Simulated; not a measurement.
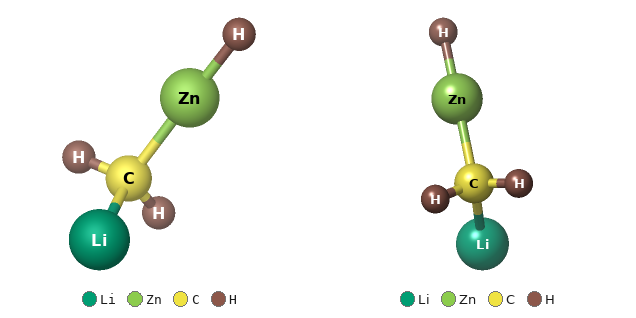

The same structure drawn twice, from different directions.

Computed geometry: PBE0-D4/def2-TZVP optimisation. No frequency run is at hand to confirm it as a minimum.

> Count the atoms of each element.

CH3LiZn, 6 atoms: 1 carbon, 3 hydrogen, 1 lithium and 1 zinc.

> What is the point group of this geometry?

Cs.

> How many bonds of each kind are drawn?

2 C–H, 1 C–Zn, 1 Zn–H, 1 C–Li. Sticks follow a distance rule.

> How many atoms are distinct by symmetry?

5: 1 Li, 1 Zn, 1 C, 2 H, 1 H.

The PBE0-D4/def2-TZVP run behind this (6 atoms in its input) took 10 s of wall time on 2 threads of AMD EPYC 7R43. The host was shared, and the program was a development build.
